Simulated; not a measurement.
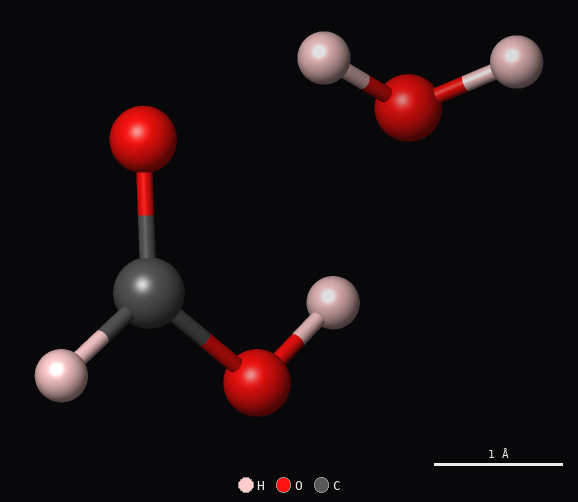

Rendered structure (ball-and-stick style). Every bond is drawn as one stick, whatever its order.

The computed structure is the end point of a PBE0-D4/def2-TZVP optimisation.

**Count the atoms of each element.**

CH₄O₃, 8 atoms: 1 carbon, 4 hydrogen and 3 oxygen. Judged by distances it falls into 2 fragments: H2O, CH2O2.

**What is the point group of this geometry?**

C1.

**How many atoms are distinct by symmetry?**

8: 1 H, 1 O, 1 C, 1 H, 1 O, 1 H, 1 O, 1 H.

The PBE0-D4/def2-TZVP run behind this (8 atoms in its input) took 18 s on 2 threads (processor not recorded). The program was a development build.
